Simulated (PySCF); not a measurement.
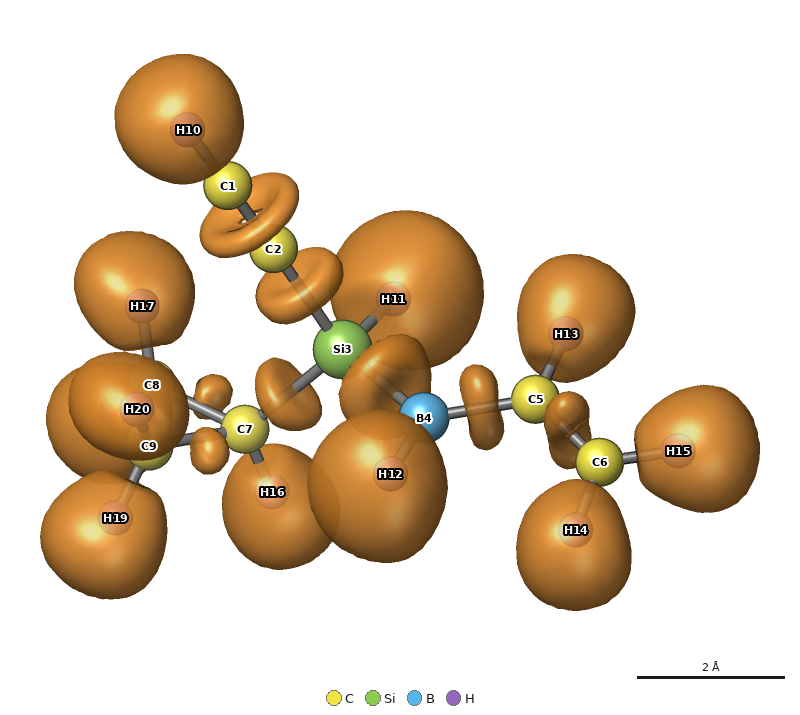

Figure 1: C$_{7}$H$_{11}$BSi. Isosurface of the electron localisation function at 0.85 (orange), seen at a tilt. Core shells and regions of very low density are left out.

Geometry: GFN2-xTB.

All numbers below come from PBE0/pcSseg-1, SCF density, gas phase, non-relativistic in PySCF.

```xyz
20

C    -0.2320    2.8425   -1.3866
C    -0.0973    1.6769   -1.1232
Si    0.1000   -0.1182   -0.6575
B     1.4673   -0.2737    0.7446
C     2.8835   -0.7807    0.4012
C     3.7157   -1.3211    1.2951
C    -1.6321   -0.6794   -0.1217
C    -2.8569   -0.0998   -0.7679
C    -2.5198    0.2623    0.6406
H    -0.3549    3.8599   -1.6290
H     0.3567   -0.7910   -1.9567
H     1.2507    0.0092    1.8634
H     3.2238   -0.7611   -0.6309
H     3.4467   -1.3956    2.3376
H     4.6776   -1.7350    1.0297
H    -1.7179   -1.7221    0.1676
H    -2.7188    0.6536   -1.5285
H    -3.7043   -0.7466   -0.9457
H    -3.1362   -0.1316    1.4363
H    -2.1568    1.2621    0.8285
```

Question: Where are the electrons localised?

Answer: The ELF exceeds this value in one region between bonded B–C atoms (shared pairs), one region between bonded B–Si atoms (shared pairs), five regions between bonded C–C atoms (shared pairs), two regions between bonded C–Si atoms (shared pairs) and eleven regions around hydrogen nuclei.

Values along some short contacts:
C–C (1.20 Å): the ELF peaks at about 0.85 between the atoms; a multiple bond. C–B (1.54 Å): the ELF peaks at about 1 between the atoms (a shared electron pair).

Timing: the PBE0/pcSseg-1 NMR shielding run behind this (20 atoms in its input) took 63 s (wall time) on one thread of Arm Neoverse V1, with a peak memory of 1 GiB. The host was shared with other jobs.
